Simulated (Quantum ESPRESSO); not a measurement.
# Infrared lines of InGaP₂

InGaP₂ in the tetragonal space group P4̄m2, a = 4.032 Å and c = 5.742 Å. Zone-centre modes computed with PBE in Quantum ESPRESSO (a plane-wave cutoff of 612 eV and 6 × 6 × 4 k-points), at the computed lattice constants. Each line is drawn with a width of 6 cm⁻¹, chosen for the plot; the lines are those of transverse modes, and the longitudinal ones of polar modes lie higher.

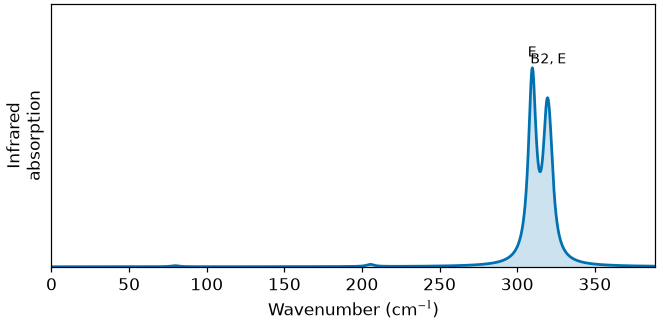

The primitive cell has four atoms, so there are 9 optical modes at the zone centre; they fall on six frequencies. The strongest infrared line is the E one at 309.7 cm⁻¹.

```
frequency (cm⁻¹)  modes  symmetry  infrared (strongest = 100)
            79.6      2         E                         0.6
           205.4      1        B2                         1.2
           309.7      2         E                         100
           319.0      1        B2                          56
           321.1      2         E                          36
           329.5      1        A1                           0
```

This is a hypothetical crystal: its structure was drawn up for calculations, not measured.

Wall times in the study that this comes from, which may hold more runs than are used here (PBE, InGaP2, 4 atoms, k-mesh 6×6×4, cutoff 45 Ry), on shared hosts:

| program | run | hardware | wall time |
| --- | --- | --- | --- |
| Quantum ESPRESSO's pw.x | SCF | 4 MPI ranks of Arm Neoverse V1 | 33 s |
| Quantum ESPRESSO's ph.x | phonons by linear response | 4 MPI ranks of Arm Neoverse V1 | 18 min |
| Quantum ESPRESSO's dynmat.x | zone-centre modes, IR and Raman | 1 thread of Arm Neoverse V1 | 0.47 s |

Each time is that of one step. Some steps read the files of earlier runs, which need not all be listed here.

[This study's Quantum ESPRESSO runs used version 7.5.]
